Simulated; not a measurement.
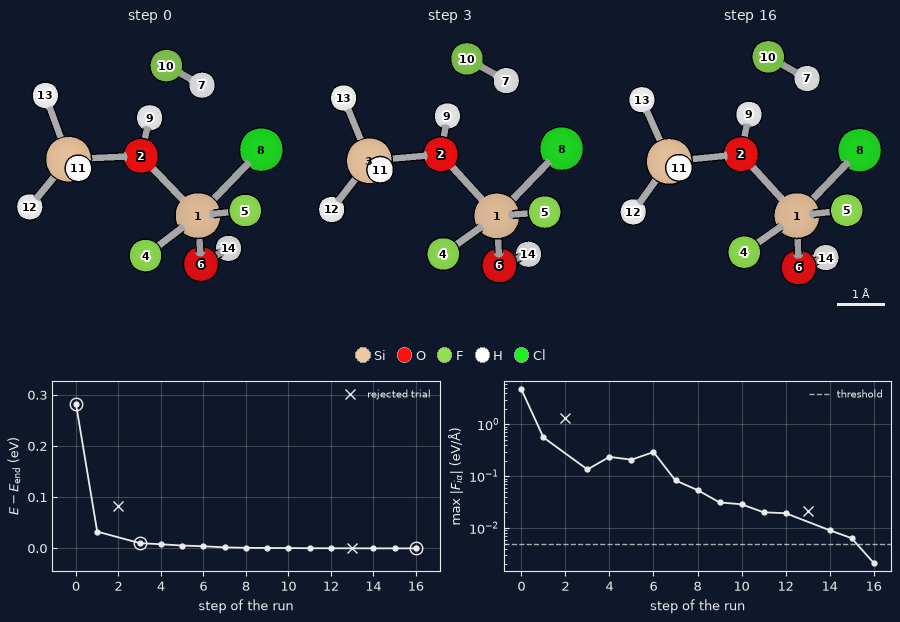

Frames of a relaxation of Si$_{2}$H$_{6}$O$_{2}$ClF$_{3}$ (started from a transition state, displaced along its imaginary mode), marked on the history of the run. Style: ball-and-stick. Shown from a free direction.

The calculation used RKS PBE0-D4/def2-TZVP. (force threshold 0.005 eV/Å; at most 200 steps)

> Describe the path.

The energy falls by 0.283 eV in 14 accepted moves (16 points after the start). Largest force component: 4.7 eV/Å at the start, 0.0021 eV/Å at the end. The line search rejected the trial steps at points 2, 13 of the run, counted from 0. The largest move after the best rigid fit is that of F10, 0.24 Å. Largest moves by element: F 0.24 Å, H 0.21 Å, Cl 0.16 Å, O 0.12 Å, Si 0.06 Å. Some distances before and after: Si3–F4 2.645 → 2.529 Å, H7–F10 0.875 → 0.966 Å, Si1–Cl8 2.255 → 2.315 Å, O2–H9 0.982 → 1.000 Å. Among the angles between lasting bonds that change: Si1–O2–Si3 125.9° → 121.6°, Si1–O6–H14 110.6° → 114.5°, Si1–O2–H9 118.0° → 121.5°. From step 0 to 3: F10 moves most (0.15 Å), energy −0.272 eV. From step 3 to 16: F10 moves most (0.17 Å), energy −0.010 eV.

Cost: the PBE0-D4/def2-TZVP run behind this (14 atoms in its input) needed 42 s on one NVIDIA H100 GPU, with 4 threads of AMD EPYC 7R13. The command was `dft run in.yaml --threads 4 --pin off --events-out ev --progress --plain --max-ram 66560MiB --backend cuda --devices 0, --max-vram 37GiB`. The host and GPU were shared with other jobs. The program was a development build.
